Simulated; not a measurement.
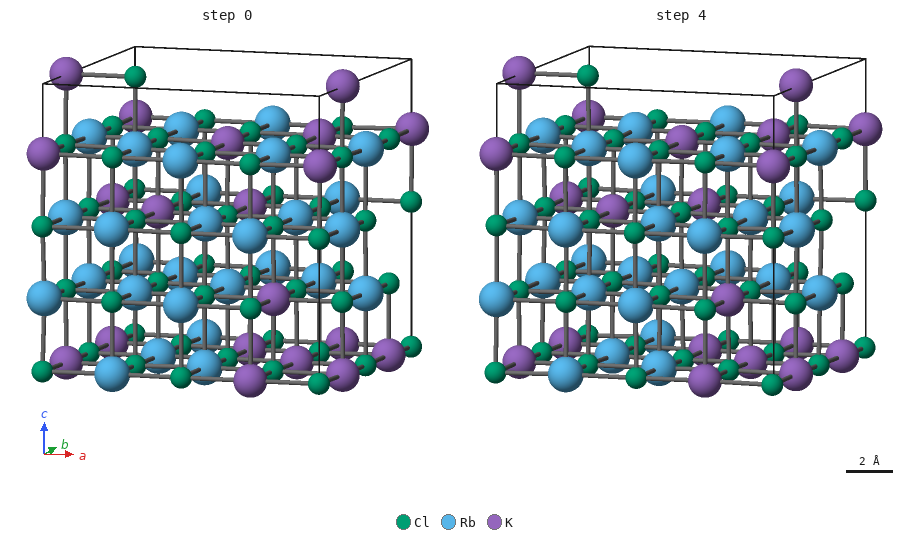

The structure of solid Cl32Rb20K12 (a generated structure, set up in P1) before (left) and after (right) a relaxation, at one scale.

A ball-and-stick model of the cell of the calculation (origin shifted), seen slightly off an axis.

Theory: DFT, PBEsol, PAW, plane waves. (plane-wave cutoff 420 eV; k-point mesh 1 × 1 × 1; mesh shifted by (0.25, 0.25, 0.25); no spin polarisation; cell relaxed at fixed shape; force threshold 0.03 eV/Å; at most 80 steps)

Q: What changed between the two?

A: A Cl atom moves most relative to the cell: 0.15 Å along [−1 2 3]. Largest moves by element: Cl 0.15 Å, K 0.10 Å, Rb 0.09 Å. The volume changes by +0.3 %, with a = b = c 12.863 → 12.874 Å (+0.1 %). Near-neighbour distances that change, for instance: Cl–Rb 3.146 → 3.282 Å, Cl–Rb 3.156 → 3.292 Å, Cl–Rb 3.181 → 3.308 Å, Cl–K 3.252 → 3.128 Å. Among the angles between lasting bonds that change: Rb–Cl–Rb 91.6° → 87.8°, Cl–Rb–Cl 91.6° → 88.1°, Cl–Rb–Cl 90.9° → 87.6°. The space group stays P1 (No. 1). After 4 geometry steps the energy has fallen by 4.3 meV per atom. The largest force component goes from 0.25 to 0.0015 eV/Å. The pressure goes from 0.12 to 0.00 GPa. Cost: 11 s on 1 × NVIDIA GB300 Max-Q with 8 threads of Arm Neoverse-V2, peak memory 2.1 GiB.
